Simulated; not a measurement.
**C2H5BSi: density, localisation and related maps**

Input file:

```
crystal:
  periodic: [false, false, false]
  atoms:
    - {symbol: C, position_ang: [-1.683031, -1.025485, -0.253735]}
    - {symbol: C, position_ang: [-0.140521, 0.160261, 1.846584]}
    - {symbol: B, position_ang: [-0.539945, -0.539694, 0.507131]}
    - {symbol: Si, position_ang: [-0.452697, -1.485745, -1.425349]}
    - {symbol: H, position_ang: [0.543340, -0.783172, -0.196880]}
    - {symbol: H, position_ang: [0.392174, 1.102387, 1.657420]}
    - {symbol: H, position_ang: [-2.756379, -1.057088, -0.108605]}
    - {symbol: H, position_ang: [0.543054, -0.468694, 2.433350]}
    - {symbol: H, position_ang: [-1.018473, 0.380949, 2.464165]}
basis:
  gaussian: {orbitals: def2-TZVPD}
hamiltonian: {xc: pbe0}
output: {forces: true, orbitals: {seedname: orbitals}}
```

Launched as:

```sh
dft run input.yaml --threads 2 --pin off --max-ram 4350MiB --events-out events.jsonl --progress --plain --runs-dir runs
```

Geometry: PBE0-D3(BJ)/pcseg-1.

Level of theory: isolated molecule in a Gaussian basis; Kohn-Sham density functional theory, functional PBE0.

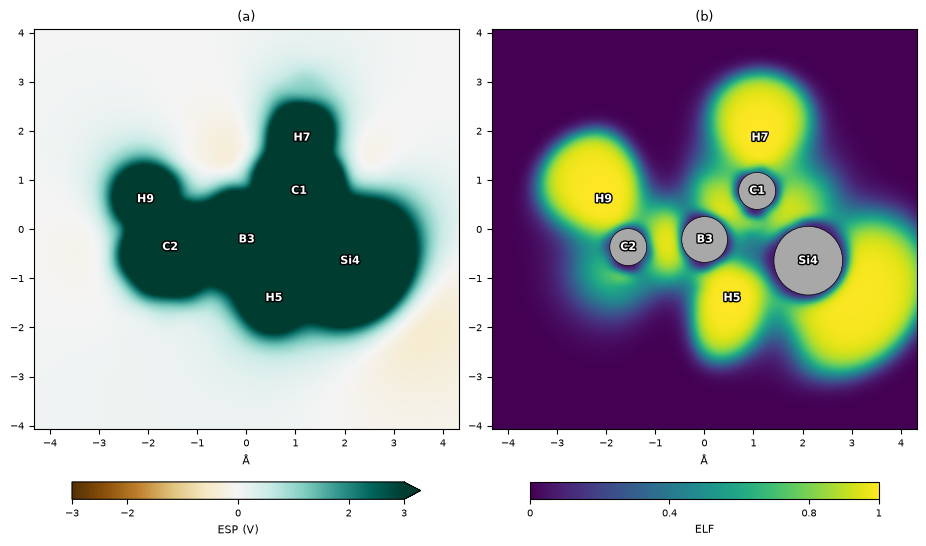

Figure 1. (a) molecular electrostatic potential; (b) ELF on the plane of atoms Si4, C1 and H7. Grey discs cover the atomic cores in the ELF map.

What do the fields say about this system?

The plane passes through C, B, Si and H nuclei. C–B (1.46 Å): the ELF peaks at about 0.90 between the atoms; localised, covalent bonding. C–Si (1.76 Å): the ELF peaks at about 0.90 between the atoms; a covalent bond. Si–B (2.15 Å): the ELF is about 0.40 at the midpoint. C–H (1.08 Å): the ELF climbs to about 1 towards the hydrogen, as it does in any bond to H; a covalent bond by its length. C–B (1.56 Å): the ELF peaks at about 0.95 between the atoms; localised, covalent bonding. The ELF also peaks beside Si4, away from the bonds: lone-pair regions. In this plane, outside the dense part of the molecule, the potential is most negative (−0.4 V) near Si4.

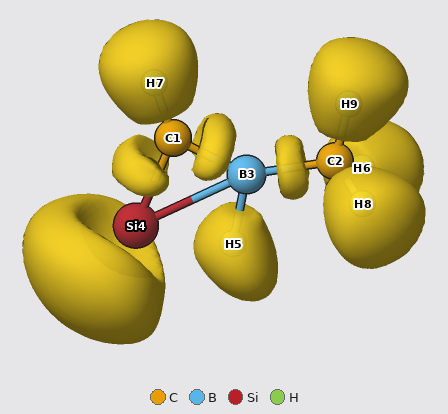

Figure 2. Isosurface of the electron localisation function at 0.8 (yellow), seen at a tilt. Only the valence region is drawn (cores and ρ < 0.01 e/Å³ removed).

What do the ELF domains correspond to?

The ELF exceeds this value in two regions between bonded B–C atoms (shared pairs), one region between bonded C–Si atoms (shared pairs), five regions around hydrogen nuclei and one lobe on Si, pointing away from the bonds (lone pairs).

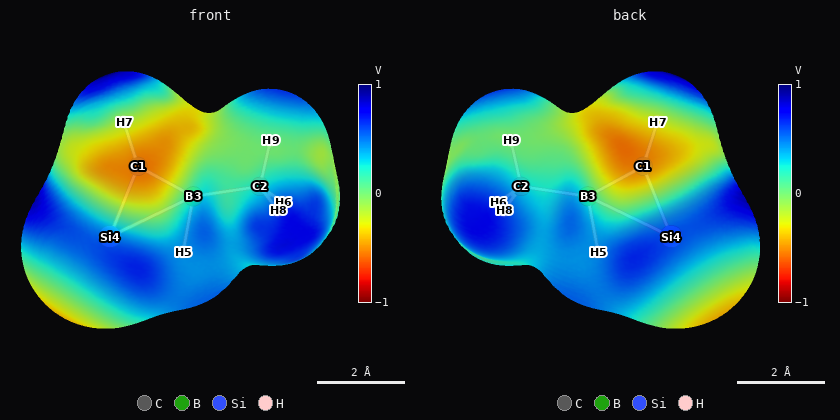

Figure 3. The molecular electrostatic potential painted on the density surface at 0.002 e/bohr³, seen from the front and from behind; red is negative and blue positive.

Describe the electrostatic potential map.

The most negative region (about −0.6 V, or −14 kcal/mol for a unit charge) lies over the π face of C1, the most positive (about +0.9 V, or +21 kcal/mol for a unit charge) over Si4 and H7.

How polar is the molecule by this calculation?

Its dipole moment is 0.47 D.

The run behind this (9 atoms in its input) needed 3 s of wall time on 2 threads of Intel Xeon Platinum 8488C (Sapphire Rapids). The host was shared, and the program was a development build.
